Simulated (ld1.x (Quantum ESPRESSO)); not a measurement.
**A PAW potential for Ca, from input to tests**

Aim: build the potential from the settings below, then test how well it stands in for the atom: other configurations, scattering, ghost states and the plane-wave cutoff that it needs.

The numbers are computed with ld1.x (Quantum ESPRESSO) 7.5 (PBE, scalar-relativistic, spin-unpolarised reference atom).

## (1) Settings

The settings as typed:

```
element                 : calcium (Ca, Z = 20)
type                    : PAW
frozen core             : [Ne]
valence charge          : 10
reference configuration : 3s2 3p6 3d0 4s2 4p0
partial waves           : 3s (bound): rcut 1.55, rcutus 1.90 bohr; 4s (bound): rcut 1.55, rcutus 1.90 bohr; 3p (bound): rcut 1.85, rcutus 2.30 bohr; 4p (bound, empty): rcut 1.85, rcutus 2.30 bohr; 3d (bound, empty): rcut 1.50, rcutus 2.05 bohr; 3d channel at 0.2 Ry: rcut 1.50, rcutus 2.05 bohr
local potential         : all-electron potential smoothed inside 2.05 bohr (lloc = -1)
core correction         : a·sin(br)/r model core, default radius (core density twice the valence density)
augmentation charge     : BESSEL, radius 1.50 bohr
```

The nodes and maxima of the atom's own shells, from an earlier all-electron run, set the scale for the radii.

All-electron outer shells of the reference configuration (PBE, scalar-relativistic, ld1.x):

```csv
shell,level (eV),outermost node (bohr),outermost maximum (bohr)
2s,-414.37,0.10,0.30
2p,-334.74,–,0.25
3s,-47.09,0.45,0.99
3p,-28.01,0.42,1.04
4s,-3.77,1.43,3.42
3d,-1.95,–,1.27
4p,-1.40,1.63,4.39
```

## (2) The generation run

Input file Ca.in:

```
 &input
   title='Ca', zed=20., rel=1, dft='PBE', iswitch=3,
   config='[Ar] 3d0 4s2 4p0',
   nld=3, rlderiv=2.50, eminld=-5.0, emaxld=5.0, deld=0.02
 /
 &inputp
   pseudotype=3, lpaw=.true., tm=.true., lloc=-1, rcloc=2.05,
   nlcc=.true.,
   which_augfun='BESSEL', rmatch_augfun=1.50,
   file_pseudopw='Ca.UPF', file_wfcaegen='ae.wfc', file_wfcncgen='nc.wfc', file_beta='beta', file_chi='chi', file_wfcusgen='us.wfc'
 /
6
3S  1  0   2.00   0.00  1.55  1.90  0.0
4S  2  0   2.00   0.00  1.55  1.90  0.0
3P  2  1   6.00   0.00  1.85  2.30  0.0
4P  3  1   0.00   0.00  1.85  2.30  0.0
3D  3  2   0.00   0.00  1.50  2.05  0.0
3D  3  2   0.00   0.20  1.50  2.05  0.0
 &test
   configts(1)='3s2 3p6 3d0 4s2 4p0'
 /
```

Launch:

```sh
ld1.x < Ca.in > Ca.out
```

What the program wrote to Ca.out (without the banner and most projector matrices):

```text
     Program LD1 v.7.5
     --------------------------- All-electron run ----------------------------

     Ca
     scalar relativistic calculation

     atomic number is 20.00
     dft =PBE   lsd =0 sic =0 latt =0  beta=0.20 tr2=1.0E-14
     Exchange-correlation= PBE
                           (   1   4   3   4   0   0   0)
     mesh =1169 r(mesh) =  99.90979 a.u. xmin = -7.00 dx = 0.01250
     1 Ry =  13.60569312 eV, c = 137.03599908

     n l     nl                  e(Ry)          e(Ha)          e(eV)
     1 0     1S 1( 2.00)      -290.2763      -145.1381     -3949.4098
     2 0     2S 1( 2.00)       -30.4557       -15.2279      -414.3711
     2 1     2P 1( 6.00)       -24.6029       -12.3014      -334.7390
     3 0     3S 1( 2.00)        -3.4612        -1.7306       -47.0917
     3 1     3P 1( 6.00)        -2.0586        -1.0293       -28.0081
     3 2     3D 1( 0.00)        -0.1431        -0.0715        -1.9466
     4 0     4S 1( 2.00)        -0.2768        -0.1384        -3.7662
     4 1     4P 1( 0.00)        -0.1031        -0.0515        -1.4026

     final scf error:  2.2E-15 reached in  24 iterations

     Etot =   -1360.652303 Ry,    -680.326152 Ha,  -18512.617684 eV

     Ekin =    1369.896479 Ry,     684.948239 Ha,   18638.391102 eV
     Encl =   -3231.492647 Ry,   -1615.746324 Ha,  -43966.697284 eV
     Eh   =     572.906199 Ry,     286.453100 Ha,    7794.785934 eV
     Exc  =     -71.962334 Ry,     -35.981167 Ha,    -979.097437 eV

     normalization and overlap integrals

     s(1S/1S) =  1.000000  <r> =   0.0768  <r2> =    0.0079  r(max) =   0.0500
     s(2S/2S) =  1.000000  <r> =   0.3643  <r2> =    0.1572  r(max) =   0.2987
     s(2P/2P) =  1.000000  <r> =   0.3278  <r2> =    0.1330  r(max) =   0.2477
     s(3S/3S) =  1.000000  <r> =   1.1560  <r2> =    1.5427  r(max) =   0.9918
     s(3P/3P) =  1.000000  <r> =   1.2711  <r2> =    1.9075  r(max) =   1.0427
     s(3D/3D) =  1.000000  <r> =   2.3741  <r2> =    7.9611  r(max) =   1.2735
     s(4S/4S) =  1.000000  <r> =   4.0202  <r2> =   18.5504  r(max) =   3.4187
     s(4P/4P) =  1.000000  <r> =   5.4077  <r2> =   34.0718  r(max) =   4.3897

     ------------------------ End of All-electron run ------------------------

     --------------------- Generating PAW atomic setup --------------------

      Generating local potential from pseudized AE potential:
      Matching radius rcloc =   2.0500

      Local pseudo, rcloc= 2.074 Estimated cut-off energy=     5.72 Ry

      Computing core charge for nlcc:

       r > 0.61 : true rho core
       r < 0.61 : rho core = a sin(br)/r    a=  14.85  b=   4.40

      Integrated core pseudo-charge :   2.67
      Wfc-us  3S rcutus= 1.924  Estimated cut-off energy=    14.63 Ry
      Wfc-us  4S rcutus= 1.924  Estimated cut-off energy=    29.92 Ry
      Wfc-us  3P rcutus= 2.292  Estimated cut-off energy=    16.25 Ry
      Wfc-us  4P rcutus= 2.292  Estimated cut-off energy=    30.79 Ry
      Wfc-us  3D rcutus= 2.074  Estimated cut-off energy=    26.37 Ry
      Wfc-us  3D rcutus= 2.074  Estimated cut-off energy=    28.13 Ry

     Required augmentation: BESSEL   radius:    1.500000
     Suggested rho cutoff for augmentation:  43.14 Ry

     Estimated PAW energy = -133.381265 Ryd

     The PAW screened D coefficients
     0.72557     0.76120     0.00000     0.00000     0.00000     0.00000
     0.76120     0.23477     0.00000     0.00000     0.00000     0.00000
     0.00000     0.00000    -1.50304    -0.05056     0.00000     0.00000
     0.00000     0.00000    -0.05056    -0.24477     0.00000     0.00000
     0.00000     0.00000     0.00000     0.00000    -0.50689    -0.34965
     0.00000     0.00000     0.00000     0.00000    -0.34965    -0.23753

     The PAW descreened D coefficients (US)
    -0.10162    -0.32696     0.00000     0.00000     0.00000     0.00000
    -0.32696    -0.39805     0.00000     0.00000     0.00000     0.00000
     0.00000     0.00000     1.66200    -0.67409     0.00000     0.00000
     0.00000     0.00000    -0.67409    -0.97871     0.00000     0.00000
     0.00000     0.00000     0.00000     0.00000     0.77202     0.62994
     0.00000     0.00000     0.00000     0.00000     0.62994     0.51132

     ------------------- End of pseudopotential generation -------------------

     [... the all-electron block is printed once more ...]


     Computing logarithmic derivative in   2.48566
     Computing logarithmic derivative in   2.48566
     Computing the partial wave expansion
     R is outside the sphere for l=    0 j= 0.00
     R is outside the sphere for l=    0 j= 0.00
     R is outside the sphere for l=    1 j= 0.00
     R is outside the sphere for l=    1 j= 0.00
     R is outside the sphere for l=    2 j= 0.00
     R is outside the sphere for l=    2 j= 0.00

     ---------------------- Testing the pseudopotential ----------------------

     Ca
     scalar relativistic calculation

     atomic number is 20.00   valence charge is 10.00
     dft = SLA  PW   PBX  PBC   lsd =0 sic =0 latt =0  beta=0.20 tr2=1.0E-14
     mesh =1169 r(mesh) =  99.90979 xmin = -7.00 dx = 0.01250

     n l     nl             e AE (Ry)        e PS (Ry)    De AE-PS (Ry)
     1 0     3S   1( 2.00)       -3.46117       -3.46116       -0.00001
     2 1     3P   1( 6.00)       -2.05856       -2.05855       -0.00001
     3 2     3D   1( 0.00)       -0.14307       -0.14307       -0.00001
     2 0     4S   1( 2.00)       -0.27681       -0.27681       -0.00000
     3 1     4P   1( 0.00)       -0.10309       -0.10309       -0.00000

     eps = 6.1E-15  iter =  8

     Etot =   -1360.652303 Ry,    -680.326152 Ha,  -18512.617684 eV
     Etotps =  -133.381258 Ry,     -66.690629 Ha,   -1814.744459 eV

     Ekin =      89.323711 Ry,      44.661856 Ha,    1215.311003 eV
     Encl =    -207.527518 Ry,    -103.763759 Ha,   -2823.555722 eV
     Ehrt =      56.784900 Ry,      28.392450 Ha,     772.597922 eV
     Ecxc =     -71.962351 Ry,     -35.981175 Ha,    -979.097663 eV
     (Ecc =      -5.671762 Ry,      -2.835881 Ha,     -77.168248 eV)

     ---------------------- End of pseudopotential test ----------------------
```

Run time: 2.1 s. Hardware: 1 thread of Neoverse-V1, shared host. This counts the later configuration tests of the new file too.

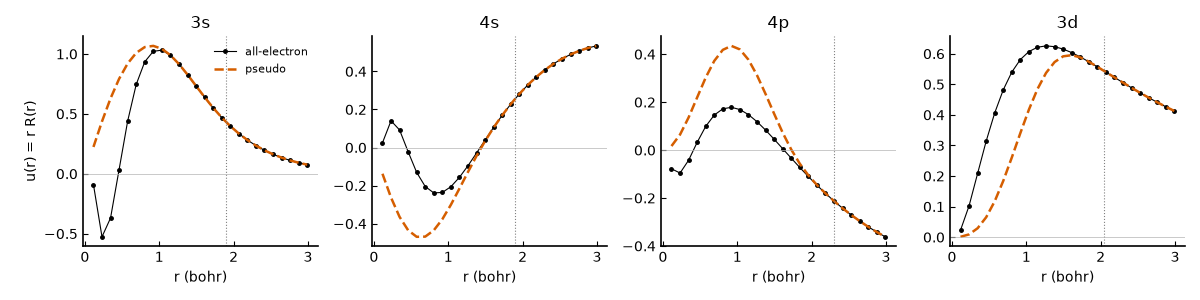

Bound waves of the atom and their pseudo partners (3s, 4s, 4p, 3d), with the matching radii dotted. The curves join 26 sampled radii, too few to resolve the innermost nodes.

## (3) Configuration tests

Input file Ca.test.in:

```
 &input
   title='Ca', zed=20., rel=1, dft='PBE', iswitch=2,
   config='[Ar] 3d0 4s2 4p0'
 /
 &test
   file_pseudo='Ca.UPF', nconf=8,
   configts(1)='3s2 3p6 3d0 4s2 4p0',
   configts(2)='3s2 3p6 3d0 4s1 4p0',
   configts(3)='3s2 3p6 3d0 4s0 4p0',
   configts(4)='3s2 3p6 3d0 4s1.5 4p0',
   configts(5)='3s2 3p5 3d0 4s2 4p0',
   configts(6)='3s2 3p6 3d0 4s0 4p2',
   configts(7)='3s2 3p6 3d1 4s1 4p0',
   configts(8)='3s2 3p6 3d1 4s0 4p0'
 /
```

Launch:

```sh
ld1.x < Ca.test.in > Ca.test.out
```

Ca.test.out, the pseudopotential blocks:

```text
     ---------------------- Testing the pseudopotential ----------------------

     Ca
     scalar relativistic calculation

     atomic number is 20.00   valence charge is 10.00
     dft =SLA  PW   PBX  PBC   lsd =0 sic =0 latt =0  beta=0.20 tr2=1.0E-14
     mesh =1169 r(mesh) =  99.90979 xmin = -7.00 dx = 0.01250

     n l     nl             e AE (Ry)        e PS (Ry)    De AE-PS (Ry)
     1 0     3S   1( 2.00)       -3.46117       -3.46116       -0.00001
     2 1     3P   1( 6.00)       -2.05856       -2.05855       -0.00001
     3 2     3D   1( 0.00)       -0.14307       -0.14307       -0.00001
     2 0     4S   1( 2.00)       -0.27681       -0.27681       -0.00000
     3 1     4P   1( 0.00)       -0.10309       -0.10309       -0.00000

     eps = 6.1E-15  iter =  8

     Etot =   -1360.652303 Ry,    -680.326152 Ha,  -18512.617684 eV
     Etotps =  -133.381258 Ry,     -66.690629 Ha,   -1814.744459 eV

     Ekin =      89.323711 Ry,      44.661856 Ha,    1215.311003 eV
     Encl =    -207.527518 Ry,    -103.763759 Ha,   -2823.555722 eV
     Ehrt =      56.784900 Ry,      28.392450 Ha,     772.597922 eV
     Ecxc =     -71.962351 Ry,     -35.981175 Ha,    -979.097663 eV
     (Ecc =      -5.671762 Ry,      -2.835881 Ha,     -77.168248 eV)

     ---------------------- End of pseudopotential test ----------------------

     ---------------------- Testing the pseudopotential ----------------------

     Ca
     [...]
     n l     nl             e AE (Ry)        e PS (Ry)    De AE-PS (Ry)
     1 0     3S   1( 2.00)       -3.96840       -3.96856        0.00016
     2 1     3P   1( 6.00)       -2.56374       -2.56395        0.00021
     3 2     3D   1( 0.00)       -0.61281       -0.61291        0.00011
     2 0     4S   1( 1.00)       -0.65894       -0.65906        0.00011
     3 1     4P   1( 0.00)       -0.43600       -0.43585       -0.00015

     eps = 4.2E-15  iter = 14

     Etot =   -1360.188587 Ry,    -680.094293 Ha,  -18506.308498 eV
     Etotps =  -132.917491 Ry,     -66.458746 Ha,   -1808.434596 eV
     dEtot_ae =       0.463717 Ry
     dEtot_ps =       0.463766 Ry,   Delta E=      -0.000050 Ry

     [...]
     ---------------------- End of pseudopotential test ----------------------

     ---------------------- Testing the pseudopotential ----------------------

     Ca
     [...]
     n l     nl             e AE (Ry)        e PS (Ry)    De AE-PS (Ry)
     1 0     3S   1( 2.00)       -4.57425       -4.57566        0.00141
     2 1     3P   1( 6.00)       -3.16483       -3.16642        0.00159
     3 2     3D   1( 0.00)       -1.17112       -1.17227        0.00115
     2 0     4S   1( 0.00)       -1.06864       -1.06975        0.00111
     3 1     4P   1( 0.00)       -0.78384       -0.78395        0.00012

     eps = 7.6E-15  iter = 12

     Etot =   -1359.319767 Ry,    -679.659883 Ha,  -18494.487606 eV
     Etotps =  -132.048180 Ry,     -66.024090 Ha,   -1796.607016 eV
     dEtot_ae =       1.332536 Ry
     dEtot_ps =       1.333077 Ry,   Delta E=      -0.000541 Ry

     [...]
     ---------------------- End of pseudopotential test ----------------------

     ---------------------- Testing the pseudopotential ----------------------

     Ca
     [...]
     n l     nl             e AE (Ry)        e PS (Ry)    De AE-PS (Ry)
     1 0     3S   1( 2.00)       -3.70124       -3.70125        0.00001
     2 1     3P   1( 6.00)       -2.29785       -2.29788        0.00003
     3 2     3D   1( 0.00)       -0.36541       -0.36541        0.00000
     2 0     4S   1( 1.50)       -0.46168       -0.46170        0.00002
     3 1     4P   1( 0.00)       -0.26285       -0.26279       -0.00006

     eps = 8.6E-15  iter = 12

     Etot =   -1360.468290 Ry,    -680.234145 Ha,  -18510.114061 eV
     Etotps =  -133.197237 Ry,     -66.598619 Ha,   -1812.240735 eV
     dEtot_ae =       0.184013 Ry
     dEtot_ps =       0.184020 Ry,   Delta E=      -0.000007 Ry

     [...]
     ---------------------- End of pseudopotential test ----------------------
```

4 tests gave no usable energy difference (3s2 3p5 3d0 4s2 4p0; 3s2 3p6 3d0 4s0 4p2; 3s2 3p6 3d1 4s1 4p0; 3s2 3p6 3d1 4s0 4p0); the test run stopped with "negative rho".

Excitation and ionisation energies from 3s2 3p6 3d0 4s2 4p0, with the error of the potential. The frozen-core shift comes from a second all-electron run, not shown, with the core orbitals held at their reference shape; it is that run's ΔE less the relaxed one.

| valence configuration | charge | ΔE all-electron (eV) | error AE − PS (meV) | frozen-core shift (meV) |
| --- | --- | --- | --- | --- |
| 3s2 3p6 3d0 4s1 4p0 | +1 | 6.309 | -0.7 | +0.1 |
| 3s2 3p6 3d0 4s0 4p0 | +2 | 18.130 | -7.4 | +0.3 |
| 3s2 3p6 3d0 4s1.5 4p0 | +0.5 | 2.504 | -0.1 | 0.0 |

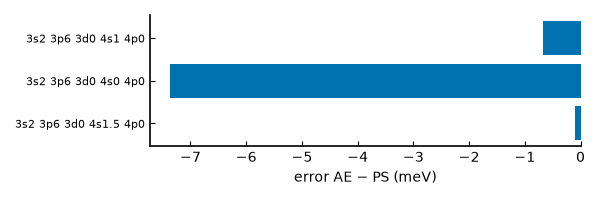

Error of the potential in each test configuration.

## (4) Does it scatter like the atom?

Taken from the files of the generation run. The phase is arctan(r·u′/u) with u = r·R, unwrapped, with energies in Ry. A pole is an energy at which the radial function vanishes at the test radius. The pseudo phase is shifted by a multiple of π to meet the all-electron one at the reference energy. Levels narrower than the energy grid can be missing from the poles. Left out: s, where the overlap operator is not positive , so their phases aren't trusted. The last column is the largest difference on the grid between −1 and +1 Ry.

| channel | radius (bohr) | reference (Ry) | poles AE | poles PS | window around the reference with phases within 0.05 rad (Ry) | largest difference near zero (rad) |
| --- | --- | --- | --- | --- | --- | --- |
| p | 2.49 | -0.10 | -1.86, 4.74 | -1.86, 3.15 | below 0.9 | 0.066 |
| d | 2.49 | -0.14 | 0.44 | 0.44 | below 2.2 | 0.001 |

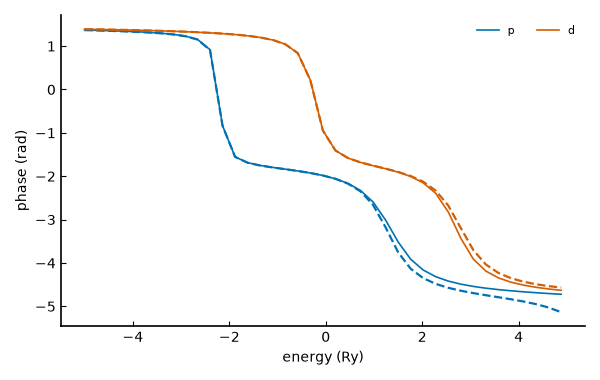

All-electron (solid) and pseudo (dashed) phases against energy.

## (5) Cutoff and ghost test in a Bessel basis

This step uses the generator's waves and projectors in a separate script. Basis: spherical Bessel functions vanishing at 20 bohr, q² up to the cutoff; potential fixed at the reference.

No cutoffs are read. The overlap operator is not positive in s (lowest eigenvalue -0.295), so the test is not defined there. The ghost test is not conclusive.

## (6) Outcome

| quantity | value |
| --- | --- |
| cutoffs | not determined |
| bound ghosts | not determined |
| largest test error (AE − PS) | -7.4 meV, for 3s2 3p6 3d0 4s0 4p0 (4 tests unsolved) |
| largest phase difference near zero energy, channels read | 0.066 rad |
| lowest eigenvalue of the overlap (Bessel basis) | -0.295 (s) |

The overlap operator is not positive definite in s, so a plane-wave run would break down once the basis is large enough. By total energies transferability is good where solved: the largest error is 7.4 meV on 18.1 eV, for 3s2 3p6 3d0 4s0 4p0. Freezing the core alone would shift it much less, so the error comes from the pseudisation. The test run broke off, so later configurations gave nothing; the verdict rests on few tests. No cutoffs are read. Ghosts could not be judged. Near zero energy the largest phase difference among the channels read is 0.07 rad, in the p channel.
